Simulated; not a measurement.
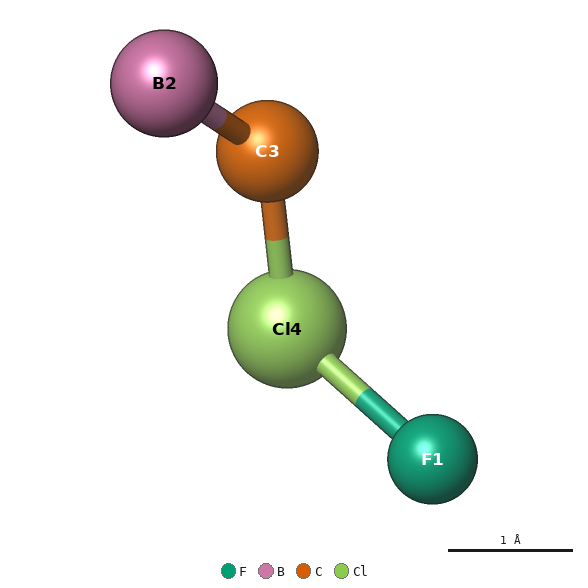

Atoms carry their numbers in the input. State: charge +1, singlet. The geometry was computed by an optimisation with PBE-D4/def2-SVP. No frequency run is at hand to confirm it as a minimum.

What are the angles B2–C3–Cl4, F1–Cl4–C3?

```json
{"angle": "B2–C3–Cl4", "degrees": "131.5"}
{"angle": "F1–Cl4–C3", "degrees": "117.0"}
```

Time and hardware: the run behind this (4 atoms in its input) took 8 s of wall time on 2 threads of AMD EPYC 9R45. The host was shared, and the program was a development build.
